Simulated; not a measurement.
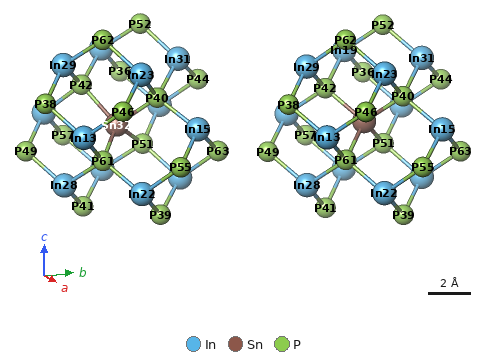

Two geometries of a defect cell of composition In31SnP32 (cell charge −1), drawn at one scale. One is the start of a relaxation, the other its converged end. Style: ball-and-stick. Shown: the atoms within 5.0 Å of the atom that moves most (axes of the cell of the calculation (origin shifted)), slightly off an axis.

Method: DFT, PBEsol, PAW, plane waves. Set-up: plane-wave cutoff 420 eV; k-point mesh 1 × 1 × 1; mesh shifted by (0.25, 0.25, 0.25); no spin polarisation; atoms relaxed in a fixed cell; force threshold 0.03 eV/Å; at most 80 steps.

> Which geometry has the lower energy?

The left one is the relaxed one. The atom that moves furthest is the Sn atom (0.30 Å along [−1 −1 −1]). Largest moves by element: Sn 0.30 Å, P 0.18 Å, In 0.10 Å. The lattice vectors keep their values. Among the contacts that change: P–Sn 2.537 → 2.660 Å, P–Sn 2.526 → 2.604 Å, In–P 2.620 → 2.557 Å, In–P 2.576 → 2.518 Å. Bond angles that change, for instance: In–P–Sn 110.1° → 98.4°, In–P–Sn 108.5° → 98.4°, In–P–Sn 108.3° → 98.4°. Over 8 geometry steps the energy falls by 0.499 eV per cell of the calculation. Largest force component: 0.85 eV/Å at the start, 0.0013 eV/Å at the end.

Limits of the set-up: the cell is charged, on a uniform background, and energies carry no finite-size correction.

Run time: the run behind this (64 atoms in its input, 2 SCF iterations) took 14 s (wall time) on one NVIDIA GB300 GPU, with 8 threads of Arm Neoverse V2. Launch command: `dft run in.yaml --threads 8 --pin off --max-ram 118750MiB --runs-dir r --events-out ev --progress --plain --backend cuda --devices 0,`. The host was shared with other jobs. The program was a development build.
